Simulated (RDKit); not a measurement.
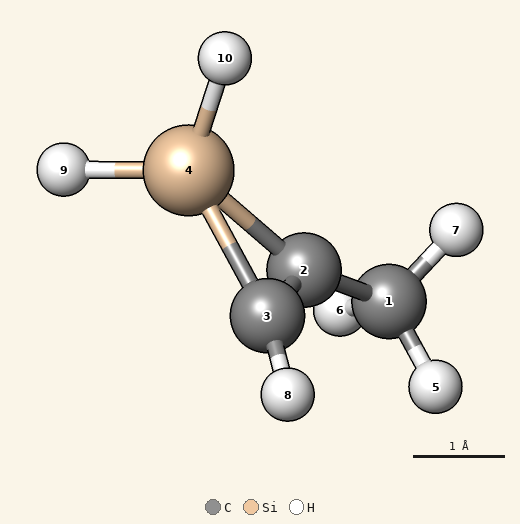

The structure (ball-and-stick view, seen at a tilt; atoms are numbered from 1 in the order of the input). Bond lengths as drawn: C–C 1.34 to 1.48 Å, C–H 1.08 to 1.09 Å, C–Si 1.86 to 1.87 Å and H–Si 1.46 Å.

**Single-point calculation, with input and output: C3H6Si**

- system: C3H6Si, SMILES CC1=C[SiH2]1
- method: MMFF94 (RDKit 2026.09.1)

The geometry comes from this level: GFN2-xTB.

### Input (run.py)
```python
import json
import numpy as np
from rdkit import Chem
from rdkit.Chem import AllChem

m = Chem.MolFromMolFile("mol.sdf", removeHs=False)
symbols = [a.GetSymbol() for a in m.GetAtoms()]
start = m.GetConformer().GetPositions().copy()

props = AllChem.MMFFGetMoleculeProperties(m, mmffVariant="MMFF94")
ff = AllChem.MMFFGetMoleculeForceField(m, props)
e = ff.CalcEnergy()
g = np.array(ff.CalcGrad()).reshape(-1, 3)
print(f"MMFF94 energy {e:.5f} kcal/mol, gradient norm {np.linalg.norm(g):.4f} kcal/mol/angstrom")
print("atom  type  charge   gradient")
for i, a in enumerate(symbols):
    print(f"{a:<2}{i + 1:<3} {props.GetMMFFAtomType(i):4d} {props.GetMMFFPartialCharge(i):8.4f}  " + " ".join(f"{c:9.4f}" for c in g[i]))
names = ["Bond", "Angle", "StretchBend", "Oop", "Torsion", "VdW", "Ele"]
terms = []
for name in names:
    for other in names:
        getattr(props, f"SetMMFF{other}Term")(other == name)
    terms.append(AllChem.MMFFGetMoleculeForceField(m, props).CalcEnergy())
    print(f"{name:<12} {terms[-1]:11.5f} kcal/mol")
json.dump(dict(symbols=symbols, start=start.tolist(), energy=e, gradient=g.tolist(), charges_other=[props.GetMMFFPartialCharge(i) for i in range(len(symbols))], atom_types=[str(props.GetMMFFAtomType(i)) for i in range(len(symbols))], energy_term_names=names, energy_terms=terms), open("results.json", "w"))
```

### File mol.sdf
```

     RDKit          3D

 10 10  0  0  0  0  0  0  0  0999 V2000
   -0.8188    0.8274   -1.0814 C   0  0  0  0  0  0  0  0  0  0  0  0
   -0.0843   -0.0163   -0.1140 C   0  0  0  0  0  0  0  0  0  0  0  0
    0.1269   -1.3172    0.1253 C   0  0  0  0  0  0  0  0  0  0  0  0
    1.0177   -0.2631    1.3717 Si  0  0  0  0  0  4  0  0  0  0  0  0
   -1.3472    0.2173   -1.8147 H   0  0  0  0  0  0  0  0  0  0  0  0
   -1.5396    1.4554   -0.5574 H   0  0  0  0  0  0  0  0  0  0  0  0
   -0.1250    1.4867   -1.6034 H   0  0  0  0  0  0  0  0  0  0  0  0
   -0.1754   -2.2489   -0.3192 H   0  0  0  0  0  0  0  0  0  0  0  0
    0.4919   -0.0993    2.7200 H   0  0  0  0  0  0  0  0  0  0  0  0
    2.4536   -0.0420    1.2731 H   0  0  0  0  0  0  0  0  0  0  0  0
  2  1  1  0
  3  2  2  0
  4  3  1  0
  4  2  1  0
  5  1  1  0
  6  1  1  0
  7  1  1  0
  8  3  1  0
  9  4  1  0
 10  4  1  0
M  END
$$$$
```

Launched with:
```bash
python run.py
```

### The program's output
```
MMFF94 energy 30.73490 kcal/mol, gradient norm 140.0638 kcal/mol/angstrom
atom  type  charge   gradient
C 1      1   0.1382   -21.9523    4.1744  -29.5591
C 2      2  -0.3672   -24.0891   51.5066  -30.7545
C 3      2  -0.3790   -10.1571  -66.2731  -16.2116
Si4     19   0.8580    55.2351    9.7915   75.0642
H 5      5   0.0000     1.1800    0.9056    1.5898
H 6      5   0.0000     3.0146   -0.4973   -0.8730
H 7      5   0.0000    -1.6835   -0.6552    2.5978
H 8      5   0.1500    -5.7820   -0.5612   -7.8402
H 9      5  -0.2000    13.1889    1.1118   -5.1502
H 10     5  -0.2000    -8.9547    0.4968   11.1367
Bond             1.41371 kcal/mol
Angle           32.06878 kcal/mol
StretchBend      4.00434 kcal/mol
Oop              0.00001 kcal/mol
Torsion         -1.46395 kcal/mol
VdW              0.33601 kcal/mol
Ele             -5.62400 kcal/mol
```

### Summary

```csv
quantity,value
outcome,converged
total energy,0.048979 hartree
largest force,4.064 eV/Å
hardware,"1 thread of Intel Xeon (Sapphire Rapids), 64 GiB of memory available, shared host"
peak memory,0.073 GiB
```

Cost: the RDKit run behind this (10 atoms in its input) took 0.2 s (wall time) on one thread of Intel Xeon Platinum 8488C (Sapphire Rapids). The machine was shared, so the time is rough.
